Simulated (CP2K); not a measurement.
# Core excitations of mercaptoacetaldehyde at the C K edge

The C K edge of one free molecule of mercaptoacetaldehyde (C₂H₄OS), computed by linear-response time-dependent DFT in CP2K (PBE with 45 % exact exchange, aug-cc-pVDZ basis) at a relaxed geometry; the core level is corrected by the GW2X method. Each line is drawn as a Gaussian of 0.4 eV full width. Dashed lines mark the ionisation thresholds.

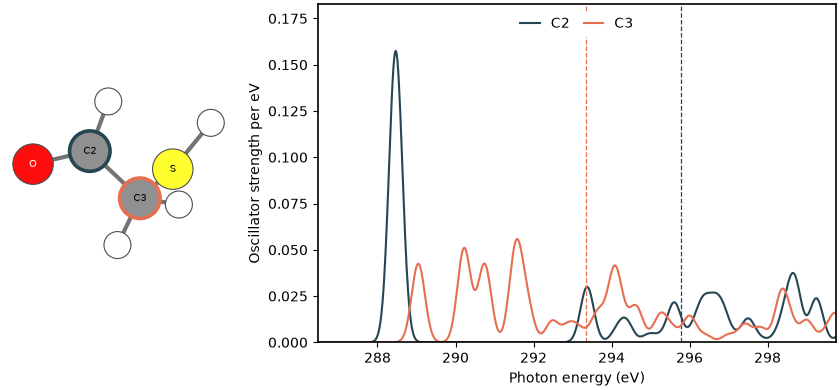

The first maxima lie at 288.5 eV for C2 (bonded to C, O and H) and 289.0 eV for C3 (bonded to C, S and two H). The level of C2 is the deepest: its ionisation energy, 295.8 eV, exceeds that of C3 by 2.4 eV. C 1s lines computed in this way lie anywhere from about right to 2.5 eV too high, depending on the molecule; vibrations are left out. Lines above the threshold stand for a continuum and depend on the basis set.

Measured cost: 18 s on 2 threads of Arm Neoverse V1, shared host (CP2K, core-level spectrum, PBEh(45%), all-electron, C2H4OS, 8 atoms, basis aug-cc-pVDZ).
